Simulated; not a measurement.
**CBFGa (SMILES F/B=[C+]\[Ga]) (charge +1, triplet): density, localisation and related maps**

Input

```
crystal:
  periodic: [false, false, false]
  atoms:
    - {symbol: C, position_ang: [0.000000, 0.000000, -0.459707]}
    - {symbol: B, position_ang: [0.000000, 0.000000, 1.000871]}
    - {symbol: F, position_ang: [0.000000, 0.000000, 2.248402]}
    - {symbol: Ga, position_ang: [0.000000, 0.000000, -2.789567]}
basis:
  gaussian:
    orbitals: def2-TZVPD
hamiltonian:
  xc: {name: PBE0}
output:
  forces: true
  orbitals: {seedname: orbitals}
magnetization:
  spin_polarized: true
  initial_magnetization: 2
total_charge: 1
```

Command:

```sh
dft run input.yaml --threads 1 --pin off --max-ram 2610MiB --events-out events.jsonl --progress --plain --runs-dir runs
```

Geometry: PBE0-D3(BJ)/def2-SVP.

Theory: isolated molecule in a Gaussian basis; Kohn-Sham density functional theory, functional PBE0.

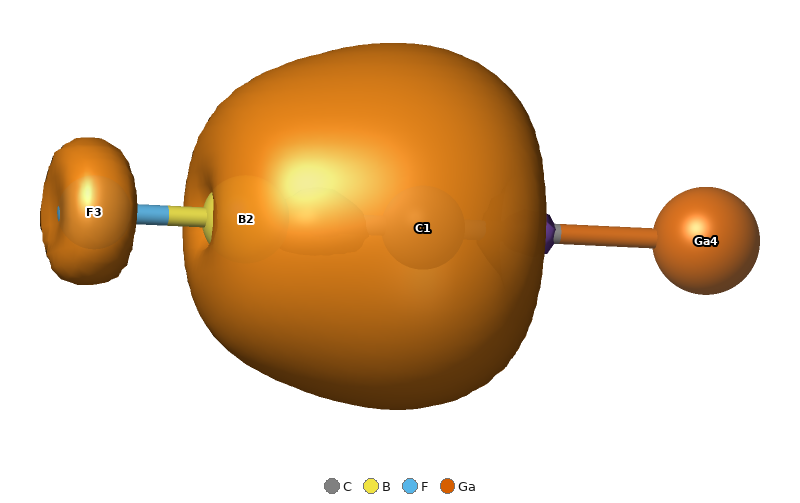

Figure 1. Isosurfaces of the spin density (α minus β) at +0.03 (orange) and −0.03 e/Å³ (purple), seen from one side.

Question: Where is the unpaired spin?

Answer: The unpaired spin (2 electrons) lies mostly on C1 (about 1.4), B2 (about 0.5) and F3 (about 0.1), in electrons by Hirshfeld's partition.

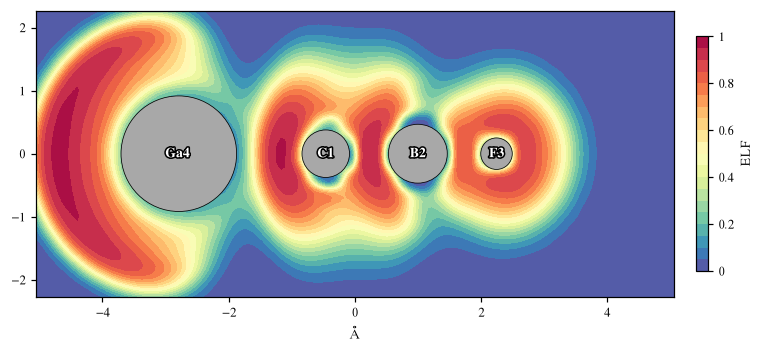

Figure 2. Electron localisation function on a plane that holds the molecular axis. Grey discs cover the atomic cores.

Question: Describe what can be read from this map.

Answer:
- The section cuts through C, B, F and Ga sites.
- B–F (1.25 Å): the ELF peaks at about 0.85 between the atoms (a short, strongly polar bond).
- C–B (1.46 Å): the ELF peaks at about 0.95 between the atoms; localised, covalent bonding.
- C–Ga (2.33 Å): the ELF peaks at about 0.95 in the valence shell of C, 0.7 Å from its nucleus, and is about 0.45 at the midpoint.
- The ELF also peaks beside F3, away from the bonds: non-bonding electrons, paired or unpaired.

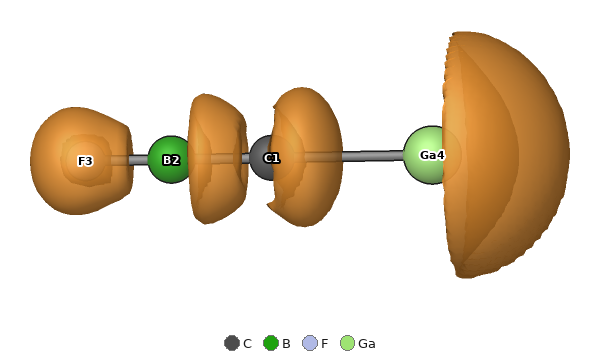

Figure 3. Isosurface of the ELF at 0.75 (orange), seen from one side. Only the valence region is drawn (cores and ρ < 0.01 e/Å³ removed).

Question: Describe the localisation domains.

Answer: The surface consists of one region between bonded B–C atoms (shared pairs), one lobe of the valence shell of C pointing towards Ga (polar bonds), one region on F in which the atom's valence shell and bonds are merged and one lobe on Ga, pointing away from the bonds (non-bonding electrons).

The run behind this (4 atoms in its input) took 46 s of wall time on one thread of Arm Neoverse N1. The host was shared, so the time is rough. The program was a development build.
